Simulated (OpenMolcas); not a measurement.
Run report: SiF3, excited-state calculation (part 1 of 2)

SiF3, multiplicity 2, SMILES F[Si](F)F, computed with RASPT2/cc-pVDZ (OpenMolcas 26.06).

The geometry comes from this level: PBE0-D4/def2-TZVP.

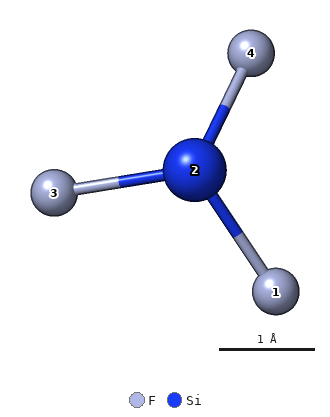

*The input geometry (ball-and-stick view, seen at a tilt; atoms are numbered from 1 in the order of the input).*

Bond lengths as drawn: F–Si 1.58 Å.

## Input file
```
&gateway
 xbas
 F.cc-pVDZ
 Si.cc-pVDZ
 End of Basis
 zmat
 F1
 Si2 1 1.58113
 F3 2 1.581117 1 107.93279
 F4 2 1.581128 3 107.92824 1 116.38705
 End of ZMAT

&seward

&rasscf
 fileorb = $CurrDir/step2.RasOrb
 spin = 2
 nactel = 5 2 2
 inactive = 18
 ras1 = 1
 ras2 = 4
 ras3 = 1
 ciroot = 3 3 1
 orblisting = Nothing

&caspt2
 multistate = all
 nomultistate
```

Launch command:
```bash
export MOLCAS_MEM=1860
pymolcas step7.inp > step7.log
```

## Log
```
--- Start Module: gateway ---

                                              &GATEWAY

                       available to each process: 1.9 GB of memory, 1 thread

++    Symmetry information:
      ---------------------

                    Character Table for C1

                             E
                    a        1  x, y, xy, Rz, z, xz, Ry, yz, Rx, I
--

++    Basis set information:
      ----------------------

      Basis set label: F.CC-PVDZ.....

      Electronic valence basis set:
      ------------------
      Associated Effective Charge   9.000000 au
      Associated Actual Charge      9.000000 au
      Nuclear Model: Point charge

      Shell  nPrim  nBasis  Cartesian Spherical Contaminant
         s       9       3        X
         p       4       2        X
         d       1       1                 X

      Basis set label: SI.CC-PVDZ.....

      Electronic valence basis set:
      ------------------
      Associated Effective Charge  14.000000 au
      Associated Actual Charge     14.000000 au
      Nuclear Model: Point charge

      Shell  nPrim  nBasis  Cartesian Spherical Contaminant
         s      12       4        X
         p       8       3        X
         d       1       1                 X

      Basis set label: F.CC-PVDZ.....

      Electronic valence basis set:
      ------------------
      Associated Effective Charge   9.000000 au
      Associated Actual Charge      9.000000 au
      Nuclear Model: Point charge

      Shell  nPrim  nBasis  Cartesian Spherical Contaminant
         s       9       3        X
         p       4       2        X
         d       1       1                 X
--

++    Molecular structure info:
      -------------------------

                    ************************************************
                    **** Cartesian Coordinates / bohr, angstrom ****
                    ************************************************

     Center  Label                x              y              z                     x              y              z
        1      F1               0.000000       0.000000       0.000000              0.000000       0.000000       0.000000
        2      SI2              0.000000       0.000000       2.987903              0.000000       0.000000       1.581130
        3      F3               2.842722       0.000000       3.907874              1.504304       0.000000       2.067958
        4      F4              -1.264083      -2.546628       3.906770             -0.668924      -1.347618       2.067374

                    ***************************************
                    *    InterNuclear Distances / bohr    *
                    ***************************************

               1 F1            2 SI2           3 F3            4 F4
    1 F1       0.000000
    2 SI2      2.987903        0.000000
    3 F3       4.832447        2.987878        0.000000
    4 F4       4.831778        2.987899        4.832305        0.000000

                    *******************************************
                    *    InterNuclear Distances / angstrom    *
                    *******************************************

               1 F1            2 SI2           3 F3            4 F4
    1 F1       0.000000
    2 SI2      1.581130        0.000000
    3 F3       2.557221        1.581117        0.000000
    4 F4       2.556867        1.581128        2.557145        0.000000

                    **************************************
                    *    Valence Bond Angles / degree    *
                    **************************************
                          Atom centers                 Phi
                      1 F1       2 SI2      3 F3       107.93
                      1 F1       2 SI2      4 F4       107.91
                      3 F3       2 SI2      4 F4       107.93
--

            Nuclear Potential Energy            176.79844386 au

--- Stop Module: gateway /rc=_RC_ALL_IS_WELL_ ---

--- Start Module: seward ---

                                              &SEWARD

                       available to each process: 1.9 GB of memory, 1 thread

               SEWARD will generate:
                  Multipole Moment integrals up to order  2
                  Kinetic Energy integrals
                  Nuclear Attraction integrals (point charge)
                  One-Electron Hamiltonian integrals
                  Velocity integrals
                  Orbital angular momentum around (  0.3530  -0.5694   2.7310 )
                  Velocity quadrupole around (  0.3530  -0.5694   2.7310 )
                  Two-Electron Repulsion integrals

                   Integrals are discarded if absolute value <: 1.00E-14
                   Integral cutoff threshold is set to       <: 1.00E-16

            Nuclear Potential Energy            176.79844386 au

      Basis set specifications :
      Symmetry species         a
      Basis functions           60

--- Stop Module: seward /rc=_RC_ALL_IS_WELL_ ---
--- Module seward spent 1 second ---

--- Start Module: rasscf ---

                                              &RASSCF

                       available to each process: 1.9 GB of memory, 1 thread

      Header of the ONEINT file:
      --------------------------

      OrdInt status: non-squared

      Cartesian coordinates in angstrom:
      -----------------------------------------------------
      No.  Label        X            Y            Z
      -----------------------------------------------------
       1   F1         0.00000000   0.00000000   0.00000000
       2   SI2        0.00000000   0.00000000   1.58113000
       3   F3         1.50430373   0.00000000   2.06795776
       4   F4        -0.66892410  -1.34761769   2.06737364
      -----------------------------------------------------
      Nuclear repulsion energy =  176.79844386

++    Wave function specifications:
      -----------------------------

      Number of closed shell electrons          36
      Number of electrons in active shells       5
      Max number of holes in RAS1 space          2
      Max nr of electrons in RAS3 space          2
      Number of inactive orbitals               18
      Number of active orbitals                  6
      Number of secondary orbitals              36
      Spin quantum number                      0.5
      State symmetry                             1
--

++    Orbital specifications:
      -----------------------

      Symmetry species                           1
                                                 a
      Frozen orbitals                            0
      Inactive orbitals                         18
      Active orbitals                            6
      RAS1 orbitals                              1
      RAS2 orbitals                              4
      RAS3 orbitals                              1
      Secondary orbitals                        36
      Deleted orbitals                           0
      Number of basis functions                 60
--

++    CI expansion specifications:
      ----------------------------

      Number of CSFs                           210
      Number of determinants                   300
      Number of root(s) required                 3
      Root chosen for geometry opt.              3
      CI roots used                              1     2     3
      weights                                0.333 0.333 0.333
      highest root included in the CI            3
      max. size of the explicit Hamiltonian    200
--

++    Optimization specifications:
      ----------------------------

      RASSCF algorithm: Conventional
      Maximum number of macro iterations       200
      Maximum number of SX iterations          100
      Threshold for RASSCF energy            1.000E-08
      Threshold for max MO rotation          1.000E-01
      Threshold for max BLB element          1.000E-04
      Level shift parameter                  5.000E-01
      Make Quasi-Newton update
--

      The MO-coefficients are taken from the file:
      step2.RasOrb
      Title: RASSCF average (pseudo-natural) orbitals

      Total molecular charge    0.00

      ************************************************************************************************************************
      *                                            Wave function control section                                             *
      ************************************************************************************************************************

                                         RASSCF iterations: Energy and convergence statistics
                                         ----------------------------------------------------

          iter iter root      energy       change     param      element    value   shift minimum  type update hh:mm:ss
 Nr of preliminary CI iterations:   1
        1   1    5    0  -587.20347289    0.00E+00   9.32E-06   14  39 1  2.29E-06   0.22   0.00    SX    NO    0:00:00
        2   1    4    0  -587.20347289   -1.23E-10  -5.66E-06   13  21 1 -1.25E-06   0.22   0.00    SX    NO    0:00:00
        3   1    4    0  -587.20347289   -3.42E-11   4.36E-06   16  21 1 -7.68E-07   0.22   0.00    SX    NO    0:00:00
        4   4    4    0  -587.20347295   -6.86E-08* -4.39E-06   16  21 1 -4.67E-07   0.22   0.00    SX    NO    0:00:00
        5   1    3    0  -587.20347295   -1.09E-11  -9.64E-06   16  21 1 -4.06E-07   0.22   2.50    QN   YES    0:00:00
      Convergence after  5 iterations
        6   1    3    0  -587.20347295   -8.41E-12  -9.64E-06   22  36 1 -1.94E-07   0.22   2.50    QN   YES    0:00:00

      ************************************************************************************************************************
                                                      Wave function printout:
                       occupation of active orbitals, and spin coupling of open shells (u,d: Spin up or down)
      ************************************************************************************************************************

      Note: transformation to natural orbitals
      has been made, which may change the order of the CSFs.

      printout of CI-coefficients larger than  0.05 for root  1
      energy=    -587.399641
      conf/sym  111111     Coeff  Weight
             1  22u000  -0.88144 0.77695
             4  220u00  -0.45794 0.20971

      printout of CI-coefficients larger than  0.05 for root  2
      energy=    -587.108237
      conf/sym  111111     Coeff  Weight
             5  2200u0  -0.98902 0.97815
            26  u2u0d0  -0.05929 0.00352
           110  2000u2  -0.05134 0.00264

      printout of CI-coefficients larger than  0.05 for root  3
      energy=    -587.102541
      conf/sym  111111     Coeff  Weight
             1  22u000   0.45899 0.21067
             4  220u00  -0.87940 0.77335

      Natural orbitals and occupation numbers for root  1
      sym 1:   1.995683   1.985085   1.000890   0.002670   0.000657   0.015015

      Natural orbitals and occupation numbers for root  2
      sym 1:   1.986220   1.977070   0.023547   0.000151   1.000000   0.013013

      Natural orbitals and occupation numbers for root  3
      sym 1:   1.989031   1.982621   0.009858   0.999563   0.000933   0.017994

      ************************************************************************************************************************
      *                                                    Final results                                                     *
      ************************************************************************************************************************

++    Final optimization conditions:
      ------------------------------

      Average CI energy                            -587.20347295
      RASSCF energy for state  3                   -587.10254110
      Super-CI energy                                -0.00000000
      RASSCF energy change                            0.00000000
      Max change in MO coefficients              -3.223E-05
      Max non-diagonal density matrix element    -9.645E-06
      Maximum BLB matrix element                 -1.941E-07
      (orbital pair  22,  36 in symmetry   1)
      Norm of electronic gradient            7.060E-02
--

      Final state energy(ies):
      ------------------------

::    RASSCF root number  1 Total energy:   -587.39964101
::    RASSCF root number  2 Total energy:   -587.10823675
::    RASSCF root number  3 Total energy:   -587.10254110
      Von Neumann Entropy (Root   1) =  0.58317

      Mulliken population analysis for root number:  1
      -----------------------------------------------

++    Molecular charges:
      ------------------

      Mulliken charges per centre
      ---------------------------

                F1      SI2     F3      F4
      Total    9.3906 12.8475  9.3906  9.3714

      N-E     -0.3906  1.1525 -0.3906 -0.3714

      Total electronic charge=   41.000000

      Total            charge=   -0.000000
--

      Expectation values of various properties for root number:  1
      -----------------------------------------------------------

++    Molecular properties:
      ---------------------

      Charge (e):
                      =   -0.0000
      Dipole Moment (debye):
      Origin of the operator (angstrom)=    0.1868   -0.3013    1.4452
                   X= -8.4811E-01               Y=  1.1000E+00               Z=  6.1769E-01           Total=  1.5202E+00
      Quadrupole Moment (debye*angstrom):
      Origin of the operator (angstrom)=    0.1868   -0.3013    1.4452
                  XX= -2.7990E+01              XY= -1.6913E+00              XZ= -8.1168E-01              YY= -2.6338E+01
                  YZ=  1.2297E+00              ZZ= -2.8514E+01
      In traceless form (debye*angstrom)
                  XX= -5.6379E-01              XY= -2.5370E+00              XZ= -1.2175E+00              YY=  1.9143E+00
                  YZ=  1.8445E+00              ZZ= -1.3505E+00
--

      Mulliken spin population analysis for root number:  1
      ---------------------------------------------------

++    Molecular charges:
      ------------------

      Mulliken spin population per centre
      ---------------------------

                F1      SI2     F3      F4
      Total    0.0349  0.8870  0.0349  0.0432

      Total electronic spin=    1.000000
--

      Von Neumann Entropy (Root   2) =  0.65009
```

The OpenMolcas run behind this (4 atoms in its input) took 11 s on one thread of Intel Xeon Platinum 8259CL (Skylake/Cascade Lake). The host was shared, so the time is rough.
